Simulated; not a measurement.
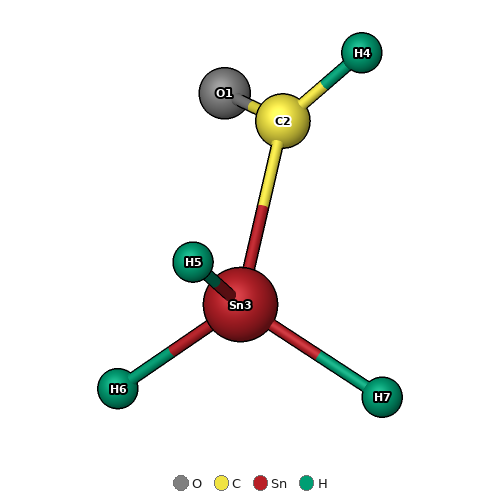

The system is CH₄OSn (SMILES O=[CH][SnH3]) with the probe H2; the picture shows it without the atoms that are moved over the map. The probe is moved over a plane parallel to the molecule's main plane, 3.89 Å above it. Coordinates scanned: (1) x of the probe's H atom; (2) y of the probe's H atom. Nothing is relaxed (molecule and probe rigid, the probe upright with H nearest the plane). The grid has 11 × 9 points. Points are written as (first, second). All energies are given in meV relative to molecule and probe far apart, each relaxed in its own basis (no counterpoise correction). Computed with an electronic-structure code, RKS PBE0-D4/def2-SVPD.

Range: x of the probe's H atom from −3.75 to 3.75 Å; y of the probe's H atom from −3.00 to 3.00 Å.

> What will the energy surface look like?

The lowest grid point is at (−1.50 Å, 0.00 Å), −18.0 meV from molecule and probe far apart, each relaxed in its own basis (no counterpoise correction). The highest grid point, (3.75 Å, −3.00 Å), lies 15.6 meV above the lowest. Fitted over the points near the minimum, the curvatures are about 0.0017 and 0.0033 eV/Å² along the soft and the stiff direction.

```csv
"y of the probe's H atom ↓, x of the probe's H atom →",−3.75,−3.00,−2.25,−1.50,−0.75,0.00,0.75,1.50,2.25,3.00,3.75
3.00,−5.3,−6.9,−8.1,−8.4,−8.1,−7.6,−7.1,−6.5,−5.6,−4.6,−3.6
2.25,−7.7,−10.0,−11.4,−11.6,−11.1,−10.5,−9.9,−9.0,−7.7,−6.2,−4.6
1.50,−10.6,−13.6,−14.9,−14.8,−14.1,−13.4,−12.6,−11.5,−9.8,−7.7,−5.6
0.75,−13.5,−16.3,−17.3,−17.3,−16.4,−15.2,−14.2,−13.0,−11.2,−8.6,−6.2
0.00,−15.2,−17.0,−17.6,−18.0,−17.1,−15.4,−14.0,−12.8,−11.0,−8.6,−6.2
−0.75,−15.4,−17.3,−17.3,−17.4,−16.4,−14.1,−12.2,−10.9,−9.4,−7.4,−5.5
−1.50,−13.5,−16.3,−16.5,−15.8,−13.9,−11.5,−9.6,−8.3,−7.1,−5.8,−4.4
−2.25,−9.8,−12.3,−13.0,−12.0,−10.1,−8.2,−6.8,−5.8,−5.0,−4.2,−3.3
−3.00,−6.1,−7.6,−8.2,−7.6,−6.4,−5.3,−4.5,−3.9,−3.4,−2.9,−2.4
```

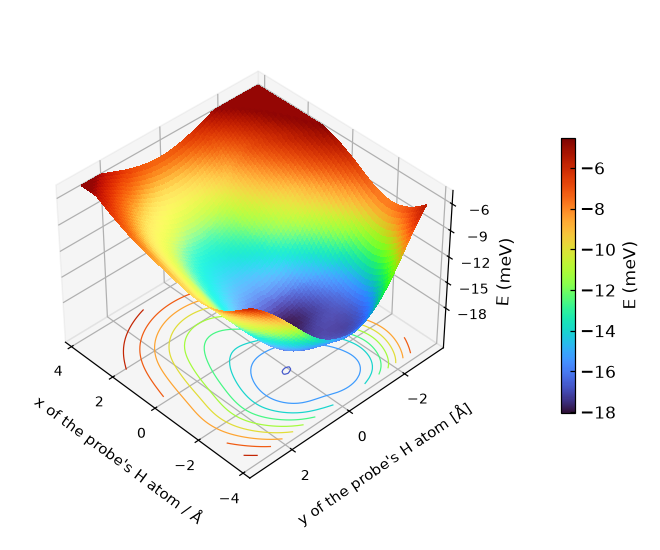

Drawn: a relief with its contours projected below, any walls above the top of the colour scale cut off. Between grid points the surface is interpolated.

The whole map (99 points run) took 11 min on 1 thread of Intel(R) Xeon(R) Platinum 8488C (Sapphire Rapids), on a shared host.
